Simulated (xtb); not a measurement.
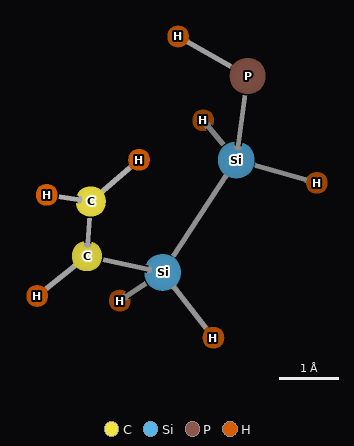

**Figure 1.** The structure as given in the input (ball-and-stick view, seen at a tilt).

## Run report: C$_{2}$H$_{8}$PSi$_{2}$, energy and gradient calculation

The run: energy and gradient calculation of C$_{2}$H$_{8}$PSi$_{2}$, multiplicity 2. Method and program: GFN0-xTB (xtb 6.7.1).

The geometry comes from this level: GFN2-xTB.

Input file (coord)
```
$coord angs
    -1.3725000     1.2013600     0.8318200  C
    -0.6101500     0.3937800     1.5493800  C
     0.9411200    -0.4831900     0.9277400  Si
     0.9644800    -0.8032400    -1.3869800  Si
    -0.2057700     0.6841600    -2.5247100  P
    -1.1608500     1.4074700    -0.2112300  H
    -2.2418000     1.7006300     1.2330800  H
    -0.8757300     0.2289100     2.5870100  H
     1.0148200    -1.7686100     1.6375000  H
     2.0996100     0.3050300     1.3716700  H
     0.5103300    -2.1630300    -1.7115500  H
     2.3404000    -0.6956600    -1.8853900  H
    -1.4039600    -0.0076100    -2.4183400  H
$end
```

Run on 1 thread of Intel Xeon @ 2.90GHz (Ice Lake), 360 GiB of memory available, shared host.

Launched with:
```bash
xtb coord --grad -u 1 --gfn0 > run.log 2> xtb.err
```

What the program printed
```
* xtb version 6.7.1
   ID    Z sym.   atoms
    1    6 C      1, 2
    2   14 Si     3, 4
    3   15 P      5
    4    1 H      6-13

           -------------------------------------------------
          |                Calculation Setup                |
           -------------------------------------------------

          program call               : xtb coord --grad -u 1 --gfn0
          coordinate file            : coord
          omp threads                :                     1

########################################################################
[WARNING] Please study the warnings concerning your input carefully
-1- prog_main_parseArguments: The use of '--gfn0' is discouraged, please use '--gfn 0' next time
########################################################################

           -------------------------------------------------
          |                 G F N 0 - x T B                 |
           -------------------------------------------------

      * Hamiltonian:
        H0-scaling (s, p, d)           2.000000    2.486800    2.270000
        zeta-weighting                 1.000000
      * Dispersion:
        s8                             2.850000
        a1                             0.800000
        a2                             4.600000
        s9                             0.000000
      * Repulsion:
        kExp                           1.500000
        rExp                           1.000000
      * Coulomb:
        alpha                          0.000000
        third order                    atomic
        anisotropic                    false
      * Polar bond correction:
        rad-shift                      0.053700
        strength                      -0.012900
        en-exp                         3.484700
        en-scale                       0.509700

          ...................................................
          :                      SETUP                      :
          :.................................................:
          :  # basis functions                  54          :
          :  # atomic orbitals                  51          :
          :  # shells                           29          :
          :  # electrons                        29          :
          :  electronic temp.          300.0000000     K    :
          :  accuracy                    1.0000000          :
          :  -> integral cutoff          0.2500000E+02      :
          :  -> integral neglect         0.1000000E-07      :
          ...................................................
  Checking positiv definite overlap ...  done.

         #    Occupation            Energy/Eh            Energy/eV
      -------------------------------------------------------------
         1        2.0000           -0.6448640             -17.5476
       ...           ...                  ...                  ...
         9        2.0000           -0.4739543             -12.8970
        10        2.0000           -0.4712656             -12.8238
        11        2.0000           -0.4515299             -12.2868
        12        2.0000           -0.4385883             -11.9346
        13        2.0000           -0.4064473             -11.0600
        14        1.9994           -0.3809549             -10.3663
        15        1.0006           -0.3667620              -9.9801 (HOMO)
        16                         -0.2810691              -7.6483 (LUMO)
        17                         -0.2534518              -6.8968
        18                         -0.2516412              -6.8475
        19                         -0.2402373              -6.5372
        20                         -0.2166879              -5.8964
       ...                                ...                  ...
        51                          1.5184700              41.3197
      -------------------------------------------------------------
                  HL-Gap            0.0856930 Eh            2.3318 eV
             Fermi-level            0.0000000 Eh            0.0000 eV

 EHT (total)                   0 d,  0 h,  0 min,  0.011 sec
 EHT setup                      ...        0 min,  0.000 sec (  1.756%)
 Coordination number            ...        0 min,  0.000 sec (  0.694%)
 EEQ model density              ...        0 min,  0.000 sec (  0.791%)
 D4 Dispersion                  ...        0 min,  0.000 sec (  2.546%)
 Integral evaluation            ...        0 min,  0.004 sec ( 32.701%)
 Cholesky factorization         ...        0 min,  0.000 sec (  1.028%)
 Zeroth order Hamiltonian       ...        0 min,  0.001 sec (  9.302%)
 Gradient calculation           ...        0 min,  0.005 sec ( 47.292%)

         :::::::::::::::::::::::::::::::::::::::::::::::::::::
         ::                     SUMMARY                     ::
         :::::::::::::::::::::::::::::::::::::::::::::::::::::
         :: total energy             -14.649246614753 Eh    ::
         :: gradient norm              0.024314939302 Eh/a0 ::
         :: HOMO-LUMO gap              2.331824469497 eV    ::
         ::.................................................::
         :: H0 energy                -14.780387869078 Eh    ::
         :: repulsion energy           0.201224155477 Eh    ::
         :: electrostat energy        -0.065718794966 Eh    ::
         :: -> Gsolv                   0.000000000000 Eh    ::
         ::    -> Gsasa                0.000000000000 Eh    ::
         ::    -> Gshift               0.000000000000 Eh    ::
         :: dispersion energy         -0.004364106187 Eh    ::
         :: short-range corr.          0.000000000000 Eh    ::
         :: add. restraining           0.000000000000 Eh    ::
         :: total charge              -0.000000000000 e     ::
         :::::::::::::::::::::::::::::::::::::::::::::::::::::

           -------------------------------------------------
          |                Property Printout                |
           -------------------------------------------------

    * Orbital Energies and Occupations

         #    Occupation            Energy/Eh            Energy/eV
      -------------------------------------------------------------
         1        2.0000           -0.6448640             -17.5476
       ...           ...                  ...                  ...
         3        2.0000           -0.6116051             -16.6426
         4        2.0000           -0.5891502             -16.0316
         5        2.0000           -0.5739877             -15.6190
         6        2.0000           -0.5442962             -14.8111
         7        2.0000           -0.5103383             -13.8870
         8        2.0000           -0.4787540             -13.0276
         9        2.0000           -0.4739543             -12.8970
        10        2.0000           -0.4712656             -12.8238
        11        2.0000           -0.4515299             -12.2868
        12        2.0000           -0.4385883             -11.9346
        13        2.0000           -0.4064473             -11.0600
        14        1.9994           -0.3809549             -10.3663
        15        1.0006           -0.3667620              -9.9801 (HOMO)
        16                         -0.2810691              -7.6483 (LUMO)
        17                         -0.2534518              -6.8968
        18                         -0.2516412              -6.8475
        19                         -0.2402373              -6.5372
        20                         -0.2166879              -5.8964
        21                         -0.1974599              -5.3732
        22                         -0.1788121              -4.8657
        23                         -0.1433907              -3.9019
        24                         -0.1285723              -3.4986
        25                         -0.1233971              -3.3578
        26                         -0.1198772              -3.2620
       ...                                ...                  ...
        51                          1.5184700              41.3197
      -------------------------------------------------------------
                  HL-Gap            0.0856930 Eh            2.3318 eV
             Fermi-level            0.0000000 Eh            0.0000 eV

     #   Z          covCN         q      C6AA      α(0)
     1   6 C        2.847    -0.275    37.460     9.999
     2   6 C        2.782    -0.349    40.034    10.331
     3  14 Si       3.659     0.413   140.609    21.937
     4  14 Si       3.699     0.345   142.822    22.091
     5  15 P        1.908    -0.080   187.556    25.774
     6   1 H        0.925     0.112     1.675     2.024
     7   1 H        0.926     0.131     1.527     1.932
     8   1 H        0.925     0.147     1.411     1.858
     9   1 H        0.916    -0.112     6.011     3.835
    10   1 H        0.917    -0.108     5.850     3.783
    11   1 H        0.916    -0.113     6.045     3.845
    12   1 H        0.917    -0.116     6.159     3.881
    13   1 H        0.977     0.003     2.996     2.705

 Mol. C6AA /au·bohr⁶  :       4225.289671
 Mol. C8AA /au·bohr⁸  :     178222.757238
 Mol. α(0) /au        :        113.994630

Wiberg/Mayer (AO) data.
largest (>0.10) Wiberg bond orders for each atom

 ---------------------------------------------------------------------------
     #   Z sym  total        # sym  WBO       # sym  WBO       # sym  WBO
 ---------------------------------------------------------------------------
     1   6 C    3.988 --     2 C    1.961     7 H    0.970     6 H    0.948
     2   6 C    3.902 --     1 C    1.961     8 H    0.951     3 Si   0.927
     3  14 Si   3.824 --     2 C    0.927    10 H    0.857     9 H    0.855
                             4 Si   0.791     5 P    0.189
     4  14 Si   4.038 --     5 P    1.391    12 H    0.850    11 H    0.849
                             3 Si   0.791
     5  15 P    2.686 --     4 Si   1.391    13 H    0.952     3 Si   0.189
     6   1 H    1.003 --     1 C    0.948
     7   1 H    0.989 --     1 C    0.970
     8   1 H    0.992 --     2 C    0.951
     9   1 H    0.924 --     3 Si   0.855
    10   1 H    0.926 --     3 Si   0.857
    11   1 H    0.925 --     4 Si   0.849
    12   1 H    0.923 --     4 Si   0.850
    13   1 H    0.993 --     5 P    0.952
 ---------------------------------------------------------------------------

Topologies differ in total number of bonds
Writing topology from bond orders to xtbtopo.mol

 dipole moment from electron density (au)
     X       Y       Z
   0.1104  -0.4436   1.2844  total (Debye):    3.465

           -------------------------------------------------
          | TOTAL ENERGY              -14.649246614753 Eh   |
          | GRADIENT NORM               0.024314939302 Eh/α |
          | HOMO-LUMO GAP               2.331824469497 eV   |
           -------------------------------------------------

------------------------------------------------------------------------
------------------------------------------------------------------------
 total:
 *  cpu-time:     0 d,  0 h,  0 min,  0.036 sec
 * ratio c/w:     0.984 speedup
 SCF:
 *  cpu-time:     0 d,  0 h,  0 min,  0.011 sec
 * ratio c/w:     1.000 speedup
```

Standard error
```
normal termination of xtb
```

Results in brief

| quantity | value |
| --- | --- |
| outcome | converged |
| electrons treated | 29 |
| total energy | −14.649247 hartree |
| dispersion energy | −0.004364 hartree |
| basis functions | 54 |
| largest force | 0.630 eV/Å |
| dipole moment | 3.47 D |
| peak memory | 0.069 GiB |
